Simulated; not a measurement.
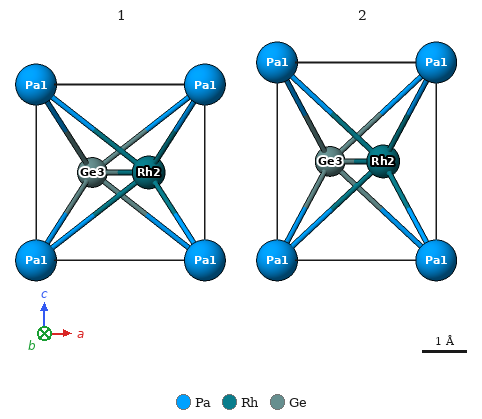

Two geometries of crystalline PaGeRh (built on the BaPtSb type) (coarse preliminary run), drawn at one scale. One is the start of a relaxation, the other its converged end. Style: ball-and-stick. Shown: the cell of the calculation, along the b axis.

Level of theory: DFT LDA, scalar-relativistic, plane waves, PAW. (plane-wave cutoff 420 eV; k-point mesh 6 × 6 × 4; occupations gaussian; smearing width 0.05 eV; collinear spin; cell relaxed at fixed volume; force threshold 0.04 eV/Å; at most 40 steps)

### Which geometry has the lower energy?

Structure 1 is the relaxed one. After 3 accepted moves (4 points after the start) the energy has fallen by 109 meV per atom. All forces vanish by symmetry, so only the cell relaxes. Pressure: −18.47 GPa at the start and −22.78 GPa at the end. The SCF was repeated once at an unchanged geometry on a basis and grid sized afresh for the cell, which shifted the energy by 0.3 meV per atom at most. No atom moves by more than 0.005 Å relative to the cell. The drawn cell changes at constant volume: a = b 4.216 → 4.472 Å (+6.1 %), c 4.540 → 4.034 Å (−11.1 %). Among the contacts that change: Rh2–Ge3 2.434 → 2.582 Å, Pa1–Ge3 3.328 → 3.276 Å, Pa1–Rh2 3.328 → 3.276 Å. The space group stays P-6m2 (No. 187). The program noted that the starting moments weren't kept.

Cost: the LDA fixed-volume relaxation behind this (3 atoms in its input) took 26 s of wall time on 4 threads (processor not recorded). Command: `dft run input.yaml --threads 4 --pin off --max-ram 4096MiB --backend cpu --events-out ev --progress --plain --runs-dir out`. The program was a development build.
